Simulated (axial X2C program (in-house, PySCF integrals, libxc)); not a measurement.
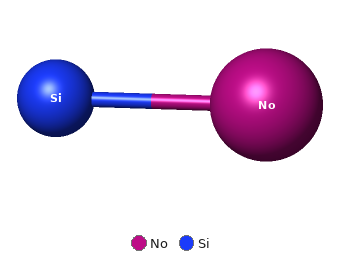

*The molecule at the reference distance of 2.821 Å.*

Run report: NoSi, relativistic diatomic calculation

- system: NoSi, single determinant with Ω = 1.
- method: PBE0, two-component X2C with atomic mean-field Coulomb and Gaunt terms, No dyall-cv3z, Si dyall-v3z (cores contracted) (axial X2C program (in-house, PySCF integrals, libxc))

## Input
```
{"zs": [102, 14], "q": 0, "bas": ["dyall-cv3z", "dyall-v3z"], "levels": ["PBE0", "HF", "PW91", "BP86", "B3LYP"], "cc": true, "r0": 2.92, "thr": -2.0, "nmax": 140}
```

The line is the task of a batch: nuclear charges, charge, bases, the levels to run, a first guess of the distance and further settings. This report covers PBE0 with spin-orbit coupling. The log is that of the reference distance 2.821 Å, started from orbitals converged before.

Launched within a batch (the task file carries these settings):
```bash
python <driver script> task.json out
```

## Log
```
two-component X2C + atomic mean field  PBE0
basis functions 264  fitting functions 1268  grid points 5085
iter        total energy     max residual
   1     -36980.860628986     2.18e-06
   2     -36980.860628986     4.28e-06
converged
one-electron -50520.47401377  Coulomb 13931.93449256  exact exchange -151.06787662  xc functional -464.78137841  nuclear repulsion 267.87134250  atomic mean-field constant -44.34319525
```

## The points of the curve

| R (Å) | E (hartree) | dipole (D; origin at the first atom, positive when the second is positive) | highest filled (eV) | lowest empty (eV) |
| --- | --- | --- | --- | --- |
| 2.652 | −36980.858139 | −4.36 | −4.97 | −2.25 |
| 2.736 | −36980.860092 | −4.48 | −4.91 | −2.30 |
| 2.821 | −36980.860629 | −4.59 | −4.86 | −2.36 |
| 2.920 | −36980.859952 | −4.69 | −4.82 | −2.42 |
| 3.018 | −36980.858274 | −4.78 | −4.78 | −2.49 |
| 3.145 | −36980.855201 | −4.85 | −4.74 | −2.57 |

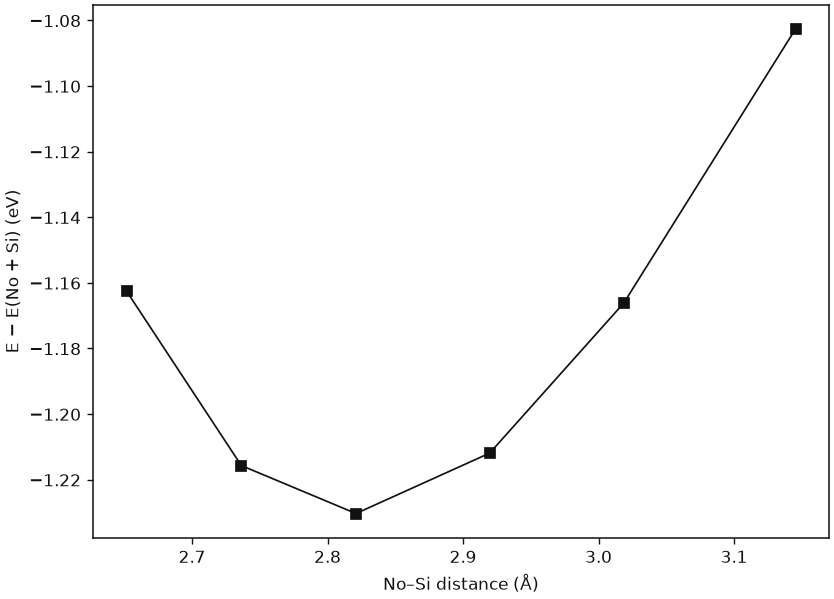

*Energy at 6 bond lengths, for one set of occupations held fixed; the line joins the points.*

A polynomial of degree 4 through 6 points gives rₑ = 2.818 Å, ωₑ = 208.3 cm⁻¹, ωₑxₑ = 0.97 cm⁻¹ and Bₑ = 0.08408 cm⁻¹. The minimum lies 1.23 eV below No + Si, each computed as one determinant at the same level.

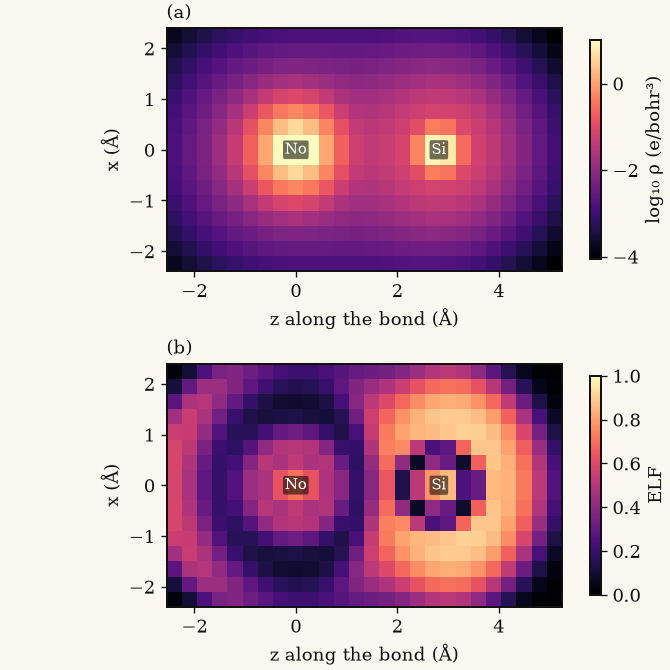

*(a) electron density on a logarithmic scale; (b) electron localisation function, in a plane that holds the axis, at 2.82 Å, on points 0.3 Å apart (one half computed, the other mirrored); the structure near the nuclei is finer than these points.*

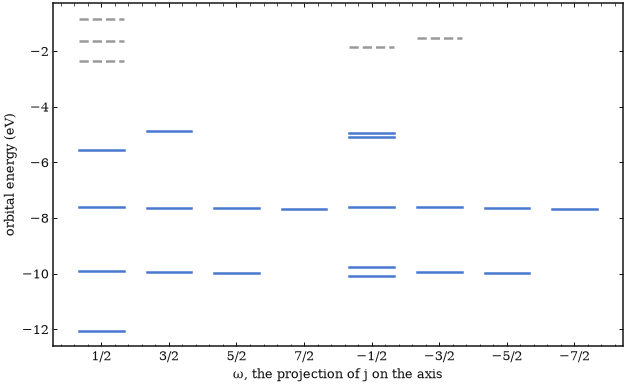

*Orbital energies near the frontier at 2.82 Å, filled (solid) and empty (dashed).*

The highest filled spinor (3/2; 70 % Si p, 15 % No d) lies at −4.86 eV, the lowest empty one (1/2; 42 % No s, 24 % Si p) at −2.36 eV.

## Key numbers

- outcome: converged
- bond length rₑ: 2.818 Å
- ωₑ: 208.3 cm⁻¹
- energy at the minimum: −36980.86063 hartree
- depth below the fragments: 1.23 eV
- hardware: 2 threads of Intel Xeon (Sapphire Rapids), 64 GiB of memory available, shared host
- wall time: 9.2 s (CPU time 18 s)
